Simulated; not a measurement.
# BeAl3: what a guessed cell relaxes into, part 2 of 2

Where does this trial cell of BeAl3 go when cell and atoms are let free?

DFT PBE, scalar-relativistic, plane waves, PAW. The steps go on from the part before.

## 4. Final relaxation

The end of the coarse run is made exact in the group found at a tolerance of 0.06 Å and reduced to its primitive cell.

Contents of input.yaml:

```yaml
crystal:
  lattice:
    - [3.6503234355, 0.0, 0.0]
    - [0.0, 3.6503234355, 0.0]
    - [0.0, 0.0, 5.3774963068]
  atoms:
    - { symbol: Be, position: [0.0, 0.0, 0.0] }
    - { symbol: Al, position: [0.5, 0.5, 0.0] }
    - { symbol: Al, position: [0.0, 0.0, 0.5] }
    - { symbol: Al, position: [0.5, 0.5, 0.5] }
basis:
  ecutwfc: 420
kpoints:
  mp_grid: { grid: [12, 12, 10] }
hamiltonian:
  xc: pbe
scf:
  occupations: { method: gaussian, width: 0.1 }
output:
  forces: true
  stress: true
  eigenvalues: true
  write_density: true
  write_potential: true
  elf: true
  volumetric_format: npy
relax:
  adjacent_minimum: "off"
  f_tol: 0.01
  max_steps: 80
  cell: { stress_tol: 0.05 }
```

Command:

```console
dft run input.yaml --threads 1 --pin off --max-ram 2048MiB --backend cpu --events-out ev --progress --plain --runs-dir out
```

The program printed:

```text
Warning: RAYON_NUM_THREADS=1 ignored (pool sized by the plan → 1); use --threads N
Engine: dft, aarch64-unknown-linux-gnu
Pseudopotentials: kind: paw
Pseudopotential: Be, paw, valence charge 2, recommended cutoff 420 eV (normal), Be.paw
Pseudopotential: Al, paw, valence charge 3, recommended cutoff 420 eV (normal), Al.paw
Functional definition: PBE
  parameter kappa = 0.804
  parameter beta = 0.06672455060314922
  exchange = pbe_x(kappa = kappa, mu = beta*pi^2/3)
  correlation = pbe_c(beta = beta)
Crystal: 4 atoms, lattice volume = 71.654 Å³
Basis set: ecut = 420 eV, 1393 PW (Γ), exchange–correlation on 50×50×72 points (8 copies of the dense FFT grid, shifted against one another)
Bands: 10, of which v1, the nominal top of the filled ones, is band 6 counted from 1 (5 counted from 0)
Symmetry: 16 space group operations
Space group: P4/mmm (ITA 123), of the structure as read, at distance tolerance 4.2e-5 Å
k-points: 168 of 1440
Non-local potential: Be, projectors of the file, l = 0: 2, l = 1: 2, l = 2: 1
Non-local potential: Al, projectors of the file, l = 0: 2, l = 1: 2, l = 2: 1
PAW form: soft (Blöchl's): semilocal exchange-correlation on the pseudo side does not see the compensation charge
PAW one-centre angular grid: Be, 110 points (default); XC on 64 Gauss nodes
PAW one-centre angular grid: Al, 110 points (default); XC on 64 Gauss nodes
Initial density: superposition of atomic densities (neutral atoms: chi_scale 0, normalization atom), corrected by the library's trained network
Initial wavefunctions: pseudopotential atomic-orbital guess
Functional: x = pbe(κ = 0.804, μ = 0.2195149727645171), c = pbe(β = 0.06672455060314922)
SCF iter   1: F=—  HF=-1702.845268 eV  |F-HF|=—  |Δ(HF+E_count)|=         —  Δρ=1.84e-3  dr2=5.16e-3  ethr=1.77e-3  ⟨swp⟩=6.4  Hψ=13485  notcnv=0
preconditioner: auto → none  [metal: Δε(μ)=0.025 eV  Ē_g=6.141 eV  σ=0.100 eV  W_gap=0.14  n_scr=6 (ndim 8)  ℏωp=14.5 eV  f_vac=0.000  D(μ)=2.19/eV (n_scr^D=16)  sad-step TF]
SCF iter   2: F=—  HF=-1702.845223 eV  |F-HF|=—  |Δ(HF+E_count)|=   4.50e-5  Δρ=1.12e-3  dr2=1.32e-3  ethr=4.69e-5  ⟨swp⟩=1.0  Hψ=3027  notcnv=0
SCF iter   3: F=—  HF=-1702.845742 eV  |F-HF|=—  |Δ(HF+E_count)|=   5.19e-4  Δρ=9.28e-4  dr2=3.05e-3  ethr=1.20e-5  ⟨swp⟩=2.2  Hψ=2440  notcnv=0  recentre
SCF iter   4: F=—  HF=-1702.845088 eV  |F-HF|=—  |Δ(HF+E_count)|=   6.55e-4  Δρ=2.74e-4  dr2=1.53e-4  ethr=1.20e-5  ⟨swp⟩=2.4  Hψ=2177  notcnv=0
SCF iter   5: F=—  HF=-1702.845065 eV  |F-HF|=—  |Δ(HF+E_count)|=   2.33e-5  Δρ=8.10e-5  dr2=2.60e-5  ethr=1.39e-6  ⟨swp⟩=1.3  Hψ=1786  notcnv=0
SCF iter   6: F=—  HF=-1702.845087 eV  |F-HF|=—  |Δ(HF+E_count)|=   2.25e-5  Δρ=1.72e-5  dr2=6.36e-7  ethr=2.36e-7  ⟨swp⟩=2.4  Hψ=2217  notcnv=0
SCF iter   7: F=—  HF=-1702.845087 eV  |F-HF|=—  |Δ(HF+E_count)|=   4.10e-8  Δρ=9.48e-6  dr2=2.51e-7  ethr=5.78e-9  ⟨swp⟩=2.1  Hψ=2311  notcnv=0
SCF iter   8: F=-1702.845087 eV  HF=-1702.845087 eV  |F-HF|=2.13e-8  |Δ(HF+E_count)|=   5.22e-8  Δρ=3.26e-6  dr2=2.71e-8  ethr=9.09e-10  ⟨swp⟩=8.1  Hψ=9050  notcnv=0
SCF 1 converged in 8 iterations: F = -1702.845087 eV  dr2 = 2.71e-8
relax step   1: F+E_penalty+E_count = -1702.84508696 eV  Δ(F+E_penalty+E_count) = +0.000e0 eV  max|allowed force component| = 3.303e-30 eV/Å  Δτ_max = 0.0000 Å  P = +0.090 GPa  Ω = 71.654 Å³  (8 SCF iters, dr2 threshold 1.00e-7 eV, accepted)
Crystal: 4 atoms, lattice volume = 71.243 Å³
Basis set: ecut = 420 eV, 1409 PW (Γ), exchange–correlation on 50×50×72 points (8 copies of the dense FFT grid, shifted against one another)
Initial density: handed on by an earlier stage of this run
Initial wavefunctions: those handed on with the density
iter 1 solved again at ethr=6.46e-5 eV; its pass at ethr=3.10e-3 eV (dr2=7.11e-3 eV) is discarded
SCF iter   1: F=—  HF=-1702.875981 eV  |F-HF|=—  |Δ(HF+E_count)|=         —  Δρ=2.62e-3  dr2=7.36e-3  ethr=6.46e-5  ⟨swp⟩=1.0  Hψ=13761  notcnv=0
preconditioner: auto → none  [metal: Δε(μ)=0.014 eV  Ē_g=6.151 eV  σ=0.100 eV  W_gap=0.08  n_scr=6 (ndim 8)  ℏωp=14.6 eV  f_vac=0.000  D(μ)=2.15/eV (n_scr^D=14)]
SCF iter   2: F=—  HF=-1702.873874 eV  |F-HF|=—  |Δ(HF+E_count)|=   2.11e-3  Δρ=9.18e-4  dr2=1.06e-3  ethr=6.46e-5  ⟨swp⟩=1.0  Hψ=1700  notcnv=0
SCF iter   3: F=—  HF=-1702.873867 eV  |F-HF|=—  |Δ(HF+E_count)|=   6.76e-6  Δρ=5.75e-4  dr2=1.36e-3  ethr=9.62e-6  ⟨swp⟩=2.1  Hψ=2341  notcnv=0
SCF iter   4: F=—  HF=-1702.873573 eV  |F-HF|=—  |Δ(HF+E_count)|=   2.94e-4  Δρ=5.62e-5  dr2=1.82e-6  ethr=9.62e-6  ⟨swp⟩=2.2  Hψ=2281  notcnv=0
SCF iter   5: F=—  HF=-1702.873650 eV  |F-HF|=—  |Δ(HF+E_count)|=   7.67e-5  Δρ=2.89e-5  dr2=3.72e-7  ethr=3.64e-9  ⟨swp⟩=9.7  Hψ=12978  notcnv=0
SCF iter   6: F=-1702.873650 eV  HF=-1702.873650 eV  |F-HF|=1.03e-8  |Δ(HF+E_count)|=   1.49e-7  Δρ=4.95e-6  dr2=2.31e-8  ethr=3.38e-9  ⟨swp⟩=5.0  Hψ=8691  notcnv=0
SCF 2 converged in 6 iterations: F = -1702.873650 eV  dr2 = 2.31e-8
relax step   2: F+E_penalty+E_count = -1702.87365018 eV  Δ(F+E_penalty+E_count) = -2.856e-2 eV  max|allowed force component| = 5.362e-31 eV/Å  Δτ_max = 0.0000 Å  P = +0.260 GPa  Ω = 71.243 Å³  energy of the carried Pulay correction = +1.416e-4 eV  (6 SCF iters, dr2 threshold 4.00e-7 eV, accepted)
Crystal: 4 atoms, lattice volume = 71.657 Å³
Basis set: ecut = 420 eV, 1417 PW (Γ), exchange–correlation on 50×50×72 points (8 copies of the dense FFT grid, shifted against one another)
iter 1 solved again at ethr=1.05e-5 eV; its pass at ethr=3.10e-3 eV (dr2=1.15e-3 eV) is discarded
SCF iter   1: F=—  HF=-1702.876035 eV  |F-HF|=—  |Δ(HF+E_count)|=         —  Δρ=1.08e-3  dr2=1.29e-3  ethr=1.05e-5  ⟨swp⟩=2.3  Hψ=13475  notcnv=0
preconditioner: auto → none  [metal: Δε(μ)=0.017 eV  Ē_g=6.129 eV  σ=0.100 eV  W_gap=0.09  n_scr=6 (ndim 8)  ℏωp=14.5 eV  f_vac=0.000  D(μ)=2.11/eV (n_scr^D=14)]
SCF iter   2: F=—  HF=-1702.875648 eV  |F-HF|=—  |Δ(HF+E_count)|=   3.87e-4  Δρ=3.66e-4  dr2=1.58e-4  ethr=1.05e-5  ⟨swp⟩=1.7  Hψ=2276  notcnv=0
SCF iter   3: F=—  HF=-1702.875720 eV  |F-HF|=—  |Δ(HF+E_count)|=   7.22e-5  Δρ=1.68e-4  dr2=1.09e-4  ethr=1.44e-6  ⟨swp⟩=2.3  Hψ=2426  notcnv=0
SCF iter   4: F=—  HF=-1702.875696 eV  |F-HF|=—  |Δ(HF+E_count)|=   2.40e-5  Δρ=3.35e-5  dr2=2.86e-6  ethr=9.93e-7  ⟨swp⟩=2.3  Hψ=2288  notcnv=0
SCF iter   5: F=-1702.875696 eV  HF=-1702.875696 eV  |F-HF|=4.90e-9  |Δ(HF+E_count)|=   5.50e-7  Δρ=1.37e-5  dr2=9.22e-8  ethr=3.64e-9  ⟨swp⟩=8.6  Hψ=11872  notcnv=0
SCF 3 converged in 5 iterations: F = -1702.875696 eV  dr2 = 9.22e-8
relax step   3: F+E_penalty+E_count = -1702.87569569 eV  Δ(F+E_penalty+E_count) = -2.046e-3 eV  max|allowed force component| = 8.563e-30 eV/Å  Δτ_max = 0.0000 Å  P = -0.115 GPa  Ω = 71.657 Å³  energy of the carried Pulay correction = +5.061e-5 eV  (5 SCF iters, dr2 threshold 4.00e-7 eV, accepted)
Crystal: 4 atoms, lattice volume = 71.483 Å³
iter 1 solved again at ethr=7.65e-8 eV; its pass at ethr=3.10e-3 eV (dr2=8.42e-6 eV) is discarded
SCF iter   1: F=—  HF=-1702.875708 eV  |F-HF|=—  |Δ(HF+E_count)|=         —  Δρ=8.46e-5  dr2=9.17e-6  ethr=7.65e-8  ⟨swp⟩=2.4  Hψ=13172  notcnv=0
preconditioner: auto → none  [metal: Δε(μ)=0.020 eV  Ē_g=6.138 eV  σ=0.100 eV  W_gap=0.11  n_scr=6 (ndim 8)  ℏωp=14.6 eV  f_vac=0.000  D(μ)=2.12/eV (n_scr^D=14)]
SCF iter   2: F=—  HF=-1702.875799 eV  |F-HF|=—  |Δ(HF+E_count)|=   9.11e-5  Δρ=2.88e-5  dr2=8.45e-7  ethr=7.65e-8  ⟨swp⟩=2.5  Hψ=2528  notcnv=0
SCF iter   3: F=—  HF=-1702.875798 eV  |F-HF|=—  |Δ(HF+E_count)|=   4.61e-7  Δρ=8.72e-6  dr2=1.25e-7  ethr=7.68e-9  ⟨swp⟩=2.4  Hψ=2590  notcnv=0
SCF iter   4: F=—  HF=-1702.875798 eV  |F-HF|=—  |Δ(HF+E_count)|=   4.48e-8  Δρ=4.30e-6  dr2=6.63e-8  ethr=5.35e-10  ⟨swp⟩=7.0  Hψ=7782  notcnv=0
SCF iter   5: F=-1702.875798 eV  HF=-1702.875798 eV  |F-HF|=2.44e-9  |Δ(HF+E_count)|=   1.48e-8  Δρ=1.56e-6  dr2=2.79e-9  ethr=5.35e-10  ⟨swp⟩=6.6  Hψ=7235  notcnv=0
SCF 4 converged in 5 iterations: F = -1702.875798 eV  dr2 = 2.79e-9
relax step   4: F+E_penalty+E_count = -1702.87579817 eV  Δ(F+E_penalty+E_count) = -1.025e-4 eV  max|allowed force component| = 6.409e-31 eV/Å  Δτ_max = 0.0000 Å  P = +0.034 GPa  Ω = 71.483 Å³  energy of the carried Pulay correction = +9.366e-5 eV  (5 SCF iters, dr2 threshold 5.88e-8 eV, accepted)
Crystal: 4 atoms, lattice volume = 71.521 Å³
iter 1 solved again at ethr=6.63e-9 eV; its pass at ethr=3.10e-3 eV (dr2=7.30e-7 eV) is discarded
SCF iter   1: F=—  HF=-1702.875700 eV  |F-HF|=—  |Δ(HF+E_count)|=         —  Δρ=2.64e-5  dr2=8.00e-7  ethr=6.63e-9  ⟨swp⟩=2.5  Hψ=13147  notcnv=0
preconditioner: auto → none  [metal: Δε(μ)=0.020 eV  Ē_g=6.136 eV  σ=0.100 eV  W_gap=0.11  n_scr=6 (ndim 8)  ℏωp=14.6 eV  f_vac=0.000  D(μ)=2.12/eV (n_scr^D=14)]
SCF iter   2: F=—  HF=-1702.875794 eV  |F-HF|=—  |Δ(HF+E_count)|=   9.44e-5  Δρ=1.18e-5  dr2=2.18e-7  ethr=6.63e-9  ⟨swp⟩=2.0  Hψ=2613  notcnv=0
SCF iter   3: F=—  HF=-1702.875794 eV  |F-HF|=—  |Δ(HF+E_count)|=   2.72e-8  Δρ=7.30e-6  dr2=1.90e-7  ethr=1.98e-9  ⟨swp⟩=2.1  Hψ=2309  notcnv=0
SCF iter   4: F=-1702.875794 eV  HF=-1702.875794 eV  |F-HF|=4.13e-10  |Δ(HF+E_count)|=   4.32e-8  Δρ=8.54e-7  dr2=6.08e-10  ethr=7.95e-11  ⟨swp⟩=5.1  Hψ=8389  notcnv=0
SCF 5 converged in 4 iterations: F = -1702.875794 eV  dr2 = 6.08e-10
relax step   5: F+E_penalty+E_count = -1702.87579425 eV  Δ(F+E_penalty+E_count) = +3.920e-6 eV  max|allowed force component| = 1.504e-30 eV/Å  Δτ_max = 0.0000 Å  P = +0.001 GPa  Ω = 71.521 Å³  energy of the carried Pulay correction = +8.373e-5 eV  (4 SCF iters, dr2 threshold 8.75e-9 eV, accepted)
Initial wavefunctions: pseudopotential atomic-orbital guess (no wavefunctions were taken with the density)
iter 1 solved again at ethr=4.10e-6 eV; its pass at ethr=3.10e-3 eV (dr2=4.51e-4 eV) is discarded
SCF iter   1: F=—  HF=-1702.875766 eV  |F-HF|=—  |Δ(HF+E_count)|=         —  Δρ=2.25e-5  dr2=3.90e-8  ethr=4.10e-6  ⟨swp⟩=2.1  Hψ=17328  notcnv=0
eigensolver tolerance schedule: the retry pair's looser diagonalisation over-reported the residual by 11566.30 of it (diagonalisation noise at an unbounded share of the residual, at the tolerance the schedule requests for it); recorded, not acted on — ethr = c·dr2/N_el stays at c = 1.0e-1
SCF iter   2: F=—  HF=-1702.875860 eV  |F-HF|=—  |Δ(HF+E_count)|=   9.47e-5  Δρ=1.12e-5  dr2=1.32e-8  ethr=3.54e-10  ⟨swp⟩=2.8  Hψ=3103  notcnv=0
SCF iter   3: F=—  HF=-1702.875860 eV  |F-HF|=—  |Δ(HF+E_count)|=   9.22e-8  Δρ=5.07e-6  dr2=3.96e-9  ethr=1.20e-10  ⟨swp⟩=2.7  Hψ=2630  notcnv=0
SCF iter   4: F=—  HF=-1702.875860 eV  |F-HF|=—  |Δ(HF+E_count)|=   2.32e-8  Δρ=1.56e-6  dr2=4.90e-9  ethr=3.60e-11  ⟨swp⟩=2.2  Hψ=2455  notcnv=0
SCF iter   5: F=—  HF=-1702.875860 eV  |F-HF|=—  |Δ(HF+E_count)|=  1.29e-10  Δρ=2.84e-7  dr2=9.38e-11  ethr=3.60e-11  ⟨swp⟩=2.3  Hψ=2259  notcnv=0
SCF iter   6: F=-1702.875860 eV  HF=-1702.875860 eV  |F-HF|=5.68e-12  |Δ(HF+E_count)|=  8.64e-12  Δρ=1.21e-7  dr2=1.35e-11  ethr=1.00e-12  ⟨swp⟩=5.0  Hψ=5816  notcnv=0
SCF 6 converged in 6 iterations: F = -1702.875860 eV  dr2 = 1.35e-11
relax step   6: F+E_penalty+E_count = -1702.87586041 eV  Δ(F+E_penalty+E_count) = -6.616e-5 eV  max|allowed force component| = 1.011e-30 eV/Å  Δτ_max = 0.0000 Å  P = +0.001 GPa  Ω = 71.521 Å³  stress off target by 9.83e-3 GPa  SCF on the basis re-selected at this cell (its energy is not comparable with the rows above)  (6 SCF iters)
basis re-selected at this cell: Δ(F+E_penalty+E_count) = -6.616e-5 eV, ΔP = +0.000 GPa vs the last step (what re-selecting the basis moved, of the pressure what is left beyond the Pulay correction that the steps carried, after the strain that the cell walked since its last selection, with what the two solves' SCF thresholds leave and, on support functions, any second-order correction that the steps lacked; it is no measure of the basis error at this ecutwfc). This SCF's stress stands 9.83e-3 GPa from its target on what of the cell is left free (relax.cell.stress_tol is 5.00e-2 GPa) and its largest allowed force component is 1.01e-30 eV/Å (relax.f_tol is 1.00e-2 eV/Å): within both
SCF converged after 6 iterations
Free energy (F): -1702.875860 eV
Harris-Foulkes:  -1702.875860 eV  (|F-HF|=5.68e-12)
Internal energy: -1702.865265 eV  (E = F + TS)
E sigma→0 (E₀):  -1702.870563 eV
Entropy (-TS):   -0.010595 eV (-2.649 meV/atom)
Fermi energy:    5.465193 eV
--- Per-component energies (eV) ---
  E_band       = 19.821616
  E_kinetic    = 79.720117
  E_local      = 13.160888  (includes V_loc(G=0)·N_el)
  E_nonlocal   = 37.898683
  E_hartree    = 1.691201
  E_xc         = -134.475636
  E_vxc        = -101.684781  (∫ρ·V_xc dr)
  E_paw        = -1461.788456  (= ΣΔE_a)
  E_vpaw       = -12.655683  (= ΣTr[D̂ρ^β])
  E_aug_tail   = -0.000007  (compensation charges beyond the density's cutoff)
  E_ewald      = -239.072054
  E_smearing   = -0.010595  (= −TS)
  E_closure    = 0.000000  (closes the sum)
  Σ components = -1702.875860   (vs F -1702.875860, Δ=0.00e0)
--- Forces (eV/Å), atoms counted from 1 ---
  atom   1  Be    -0.00000000    -0.00000000     0.00000000
  atom   2  Al     0.00000000     0.00000000     0.00000000
  atom   3  Al    -0.00000000    -0.00000000     0.00000000
  atom   4  Al     0.00000000     0.00000000     0.00000000
  max |Σ_I F_I| component: 2.47e-30 eV/Å
--- Stress (GPa, compression-positive) ---
        0.006853       0.000000       0.000000
        0.000000       0.006853       0.000000
        0.000000       0.000000      -0.009835
  P = ⅓ Tr σ = 0.0013 GPa (0.013 kbar)
--- Band table (eV; the first three rows and the last of 168) ---
  k-point 0: bands = ["-4.0704", "0.9792", "1.4337", "5.2531", "5.2531", "6.4017", "8.1373", "8.8432", "8.8524", "8.8524"]
  k-point 1: bands = ["-4.0222", "0.2300", "2.2797", "5.3004", "5.3004", "6.4379", "8.1805", "8.6152", "8.6152", "8.7503"]
  k-point 2: bands = ["-3.8797", "-0.6053", "3.4067", "5.4418", "5.4418", "6.5442", "8.0894", "8.0894", "8.3060", "8.5053"]
  k-point 167: bands = ["1.5029", "1.8382", "1.9754", "2.3598", "2.3598", "2.9555", "2.9555", "3.2529", "10.6744", "11.3273"]
--- Relaxed structure (5 steps of the walk, 5 accepted, 1 SCFs on fresh bases) ---
  F+E_penalty+E_count = -1702.87586041 eV   max|allowed force component| = 1.011e-30 eV/Å   (the final SCF, on the basis selected at the relaxed cell)
  cell:  # Å, volume = 71.5213 Å³
    - [3.698903330174135, 1.6661654952619284e-34, 0.0]
    - [1.6661654952619284e-34, 3.698903330174135, 0.0]
    - [0.0, 0.0, 5.227445863729824]
  atoms:
    - { symbol: Be, position: [3.803176246539861e-34, 5.796444805144494e-38, 0.0] }
    - { symbol: Al, position: [0.49999999999999994, 0.49999999999999994, 0.0] }
    - { symbol: Al, position: [1.2202804413674746e-34, 1.0948840187495153e-37, 0.49999999999999994] }
    - { symbol: Al, position: [0.49999999999999994, 0.49999999999999994, 0.49999999999999994] }
```

Run time: 40 s. Hardware: 1 thread of Arm Neoverse V2, shared host; peak memory 0.41 GiB.

The steps of the relaxation:

| step | E - E(step 1) (eV/cell) | largest force component (eV/Å) | pressure (GPa) | volume (Å³) |
| --- | --- | --- | --- | --- |
| 1 | 0.0000 | 0.0000 | 0.09 | 71.65 |
| 2 | -0.0286 | 0.0000 | 0.26 | 71.24 |
| 3 | -0.0306 | 0.0000 | -0.12 | 71.66 |
| 4 | -0.0307 | 0.0000 | 0.03 | 71.48 |
| 5 | -0.0307 | 0.0000 | 0.00 | 71.52 |
| 6 | -0.0308 | 0.0000 | 0.00 | 71.52 |

Step 1 is the start. Step 6 repeats the geometry before it on a plane-wave basis chosen anew for that cell, so its energy need not be comparable with the rows above.

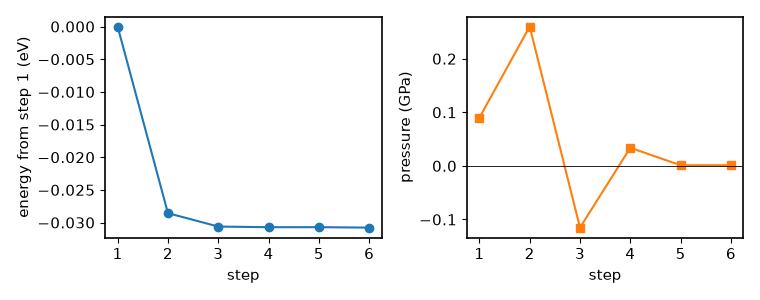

Energy and pressure along the relaxation.

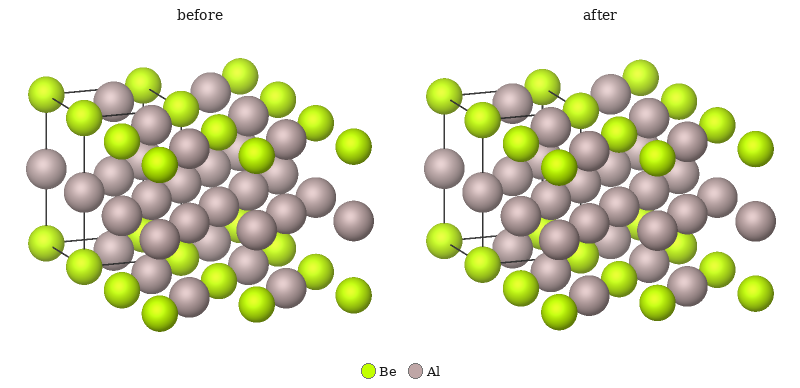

The structure before (left) and after (right) the relaxation, drawn at the same scale.

|  | before | after | change |
| --- | --- | --- | --- |
| a (Å) | 3.650 | 3.699 | +1.3 % |
| b (Å) | 3.650 | 3.699 | +1.3 % |
| c (Å) | 5.377 | 5.227 | -2.8 % |
| volume (Å³/atom) | 17.91 | 17.88 | -0.2 % |
| shortest distance (Å) | 2.581 | 2.614 | +1.3 % |
| space group (0.01 Å) | P4/mmm | P4/mmm | same |

The run keeps the 16 symmetry operations of the start, so it could not have lowered the symmetry.

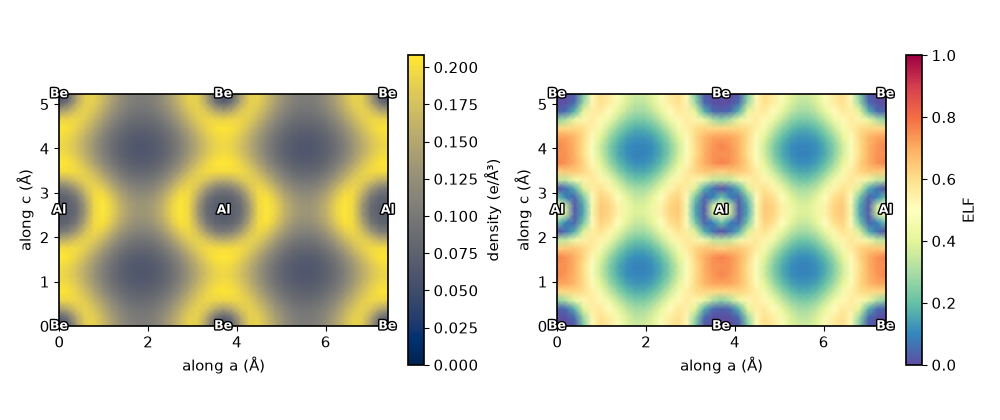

Density (left) and ELF (right) in a lattice plane of the grid's cell (edges 3.70 and 5.23 Å, at 0.000 of the third edge), which holds Be and Al. Only atoms in the plane are labelled. Both are smooth fields of the valence electrons: close to the nuclei they are not physical.

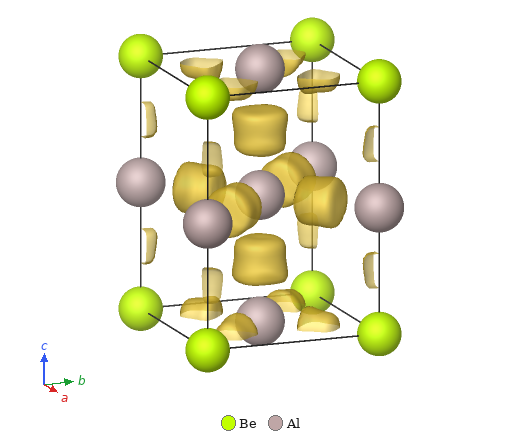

Surface of ELF = 0.71, drawn in one cell.

Outside the cores ELF peaks at 0.83 on the Al–Al line, 1.2 Å from Al; 0.77 on the Al–Be line, 1.1 Å from Al; 0.76 on the Be–Al line, 1.2 Å from Be.

## 5. Outcome

What follows sums up all 2 parts. Changes of volume or cell count from the first structure of part 1.

| quantity | value |
| --- | --- |
| symmetry at the end (tolerance 0.05 Å) | space group P4/mmm (No. 123) |
| conventional cell | a = 3.699 Å, b = 3.699 Å, c = 5.227 Å, α = 90.00°, β = 90.00°, γ = 90.00° |
| volume | 17.88 Å³/atom |
| energy over the elements | +0.60 eV/atom |
| gap on the mesh | none (metal) |

In words: The space group P4/mmm (No. 123) is kept, and the volume per atom grows by 58.3 % from the first guess. The formation energy is positive, so the separate elements lie lower. No finished test with a distortion of lower symmetry is shown, so the end may be a saddle point.
